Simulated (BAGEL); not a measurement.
# HF/6-31G(d) (density fitting with cc-pvqz-jkfit, spherical functions) run of C3H4O (propargyl alcohol)

Aim: the energy change on altering one bond length of C3H4O (propargyl alcohol) at HF/6-31G* (density fitting with cc-pvqz-jkfit, spherical functions), from 2 runs. 

The calculation is run with BAGEL 1.2.2.

## (1) The structure to begin with

C3H4O has 8 atoms, charge 0, and is taken as a singlet. SMILES: `C#CCO`. The shape is that of a PBE0-D4/def2-TZVP optimisation. This is one conformer, not always the lowest.

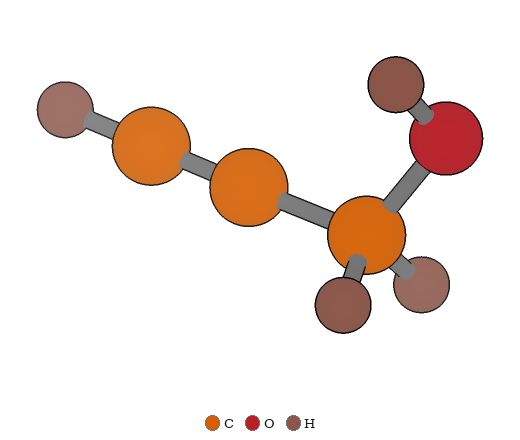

The structure, seen from a chosen angle (carbon orange, oxygen red, hydrogen brown).

## (2) A single-point energy at HF/6-31G(d) (density fitting with cc-pvqz-jkfit, spherical functions)

Input file input.json:

```json
{ "bagel" : [

{
  "title" : "molecule",
  "basis" : "6-31gs.json",
  "df_basis" : "cc-pvqz-jkfit",
  "angstrom" : true,
  "geometry" : [
    { "atom" : "C", "xyz" : [      -0.636000,       1.383820,      -1.088110 ] },
    { "atom" : "C", "xyz" : [      -0.111980,       0.626580,      -0.318250 ] },
    { "atom" : "C", "xyz" : [       0.516910,      -0.328850,       0.585990 ] },
    { "atom" : "O", "xyz" : [      -0.281560,      -1.461500,       0.847500 ] },
    { "atom" : "H", "xyz" : [      -1.103180,       2.063540,      -1.761060 ] },
    { "atom" : "H", "xyz" : [       1.495600,      -0.613620,       0.175390 ] },
    { "atom" : "H", "xyz" : [       0.700350,       0.146860,       1.552640 ] },
    { "atom" : "H", "xyz" : [      -0.580130,      -1.816820,       0.005890 ] }
  ]
},

{
  "title" : "hf"
},

{
  "title" : "print",
  "file" : "orbitals.molden",
  "orbitals" : true
}

]}
```

The basis set 6-31G* is read from a file made from the Basis Set Exchange's data (not shown).

Launch:

```console
$ BAGEL_NUM_THREADS=1 BAGEL input.json > input.out
```

Output:

```text
* using 1 threads per process

  ===============================================================
  ===============================================================

  *** Geometry ***

  { "atom" : "C", "xyz" : [     -1.201866,      2.615041,     -2.056230 ] },
  { "atom" : "C", "xyz" : [     -0.211612,      1.184065,     -0.601405 ] },
  { "atom" : "C", "xyz" : [      0.976818,     -0.621436,      1.107361 ] },
  { "atom" : "O", "xyz" : [     -0.532071,     -2.761835,      1.601543 ] },
  { "atom" : "H", "xyz" : [     -2.084708,      3.899525,     -3.327921 ] },
  { "atom" : "H", "xyz" : [      2.826274,     -1.159574,      0.331439 ] },
  { "atom" : "H", "xyz" : [      1.323470,      0.277525,      2.934064 ] },
  { "atom" : "H", "xyz" : [     -1.096287,     -3.433292,      0.011130 ] },

  Number of auxiliary basis functions:      628

  Since a DF basis is specified, we compute 2- and 3-index integrals:
    o Being stored without compression. Storage requirement is 0.021 GB

  Number of basis functions:       64
  Number of electrons      :       30

    * METHOD: MOLECULE                             0.52

  *** RHF ***

  === Nuclear Repulsion ===
   102.5247205755

      * DIIS with orbital gradients will be used.

  === RHF iteration (6-31gs.json) ===
      0       -190.54846158          0.02244820           0.06
      1       -190.66638579          0.01143073           0.06
      2       -190.70179885          0.00243709           0.06
      3       -190.70361338          0.00059229           0.06
      4       -190.70370840          0.00015869           0.06
      5       -190.70371680          0.00006182           0.06
      6       -190.70371846          0.00002224           0.06
      7       -190.70371903          0.00001026           0.06
      8       -190.70371915          0.00000570           0.06
      9       -190.70371919          0.00000275           0.06
     10       -190.70371919          0.00000089           0.05
     11       -190.70371919          0.00000038           0.05
     12       -190.70371919          0.00000016           0.06
     13       -190.70371919          0.00000004           0.06
     14       -190.70371919          0.00000002           0.06
     15       -190.70371919          0.00000001           0.05
     16       -190.70371919          0.00000001           0.06
    * SCF iteration converged.

    * Permanent dipole moment:
           (   -0.178331,    -0.200578,     0.616296) a.u.

    * METHOD: HF                                   1.13

    * METHOD: PRINT                                0.02

  ===============================================================
```

Wall time 2.2 s (1 thread of AMD EPYC 7R43 (Zen 3), shared host); peak memory 0.094 GiB.

## (3) The distorted shape at the same level

Input file input.json:

```json
{ "bagel" : [

{
  "title" : "molecule",
  "basis" : "6-31gs.json",
  "df_basis" : "cc-pvqz-jkfit",
  "angstrom" : true,
  "geometry" : [
    { "atom" : "C", "xyz" : [   -0.495862,    1.179927,   -0.886248 ] },
    { "atom" : "C", "xyz" : [    0.028158,    0.422687,   -0.116388 ] },
    { "atom" : "C", "xyz" : [    0.657048,   -0.532743,    0.787852 ] },
    { "atom" : "O", "xyz" : [   -0.141422,   -1.665393,    1.049362 ] },
    { "atom" : "H", "xyz" : [   -1.103180,    2.063540,   -1.761060 ] },
    { "atom" : "H", "xyz" : [    1.635738,   -0.817513,    0.377252 ] },
    { "atom" : "H", "xyz" : [    0.840488,   -0.057033,    1.754502 ] },
    { "atom" : "H", "xyz" : [   -0.439992,   -2.020713,    0.207752 ] }
  ]
},
{
  "title" : "hf"
},
{
  "title" : "print",
  "file" : "orbitals.molden",
  "orbitals" : true
}

]}
```

The basis set 6-31G* is read from a file made from the Basis Set Exchange's data (not shown).

Launch:

```console
$ BAGEL_NUM_THREADS=1 BAGEL input.json > input.out
```

Output:

```text
* using 1 threads per process

  ===============================================================
  ===============================================================

  *** Geometry ***

  { "atom" : "C", "xyz" : [     -0.937043,      2.229739,     -1.674766 ] },
  { "atom" : "C", "xyz" : [      0.053211,      0.798763,     -0.219941 ] },
  { "atom" : "C", "xyz" : [      1.241641,     -1.006738,      1.488825 ] },
  { "atom" : "O", "xyz" : [     -0.267249,     -3.147137,      1.983007 ] },
  { "atom" : "H", "xyz" : [     -2.084708,      3.899525,     -3.327921 ] },
  { "atom" : "H", "xyz" : [      3.091097,     -1.544876,      0.712903 ] },
  { "atom" : "H", "xyz" : [      1.588292,     -0.107777,      3.315528 ] },
  { "atom" : "H", "xyz" : [     -0.831464,     -3.818594,      0.392594 ] },

  Number of auxiliary basis functions:      628

  Since a DF basis is specified, we compute 2- and 3-index integrals:
    o Being stored without compression. Storage requirement is 0.021 GB

  Number of basis functions:       64
  Number of electrons      :       30

    * METHOD: MOLECULE                             0.43

  *** RHF ***

  === Nuclear Repulsion ===
   101.5100556257

      * DIIS with orbital gradients will be used.

  === RHF iteration (6-31gs.json) ===
      0       -190.48948231          0.02266132           0.13
      1       -190.61490464          0.01140160           0.13
      2       -190.65138394          0.00239984           0.13
      3       -190.65329375          0.00051696           0.14
      4       -190.65338472          0.00009285           0.14
      5       -190.65338949          0.00003896           0.14
      6       -190.65339028          0.00002491           0.11
      7       -190.65339070          0.00001020           0.11
      8       -190.65339083          0.00000497           0.13
      9       -190.65339086          0.00000223           0.15
     10       -190.65339086          0.00000074           0.14
     11       -190.65339086          0.00000028           0.12
     12       -190.65339086          0.00000013           0.18
     13       -190.65339086          0.00000005           0.20
     14       -190.65339086          0.00000001           0.16
     15       -190.65339086          0.00000001           0.14
    * SCF iteration converged.

    * Permanent dipole moment:
           (   -0.123891,    -0.281259,     0.693610) a.u.

    * METHOD: HF                                   2.53

    * METHOD: PRINT                                0.02

  ===============================================================
```

It took 3.9 s on 1 thread of AMD EPYC 7R43 (Zen 3), shared host; peak memory 0.099 GiB.

## (4) What came out

At HF/6-31G* (density fitting with cc-pvqz-jkfit, spherical functions):

| quantity | value |
| --- | --- |
| first shape: total energy | -190.70372 Eh |
| first shape: dipole moment | 1.71 D |
| first shape: HOMO energy | -10.58 eV |
| first shape: LUMO energy | 5.07 eV |
| first shape: HOMO–LUMO gap | 15.65 eV |
| distorted shape: total energy | -190.65339 Eh |
| distorted shape: dipole moment | 1.93 D |
| distorted shape: HOMO energy | -10.55 eV |
| distorted shape: LUMO energy | 4.50 eV |
| distorted shape: HOMO–LUMO gap | 15.06 eV |
| energy change with the C1–H5 bond stretched from 1.064 to 1.384 Å | 1.370 eV |

In words: With the C1–H5 bond stretched from 1.064 to 1.384 Å the energy rises by 1.37 eV (32 kcal/mol). The first shape isn't relaxed at this level, so the change isn't measured from a minimum.
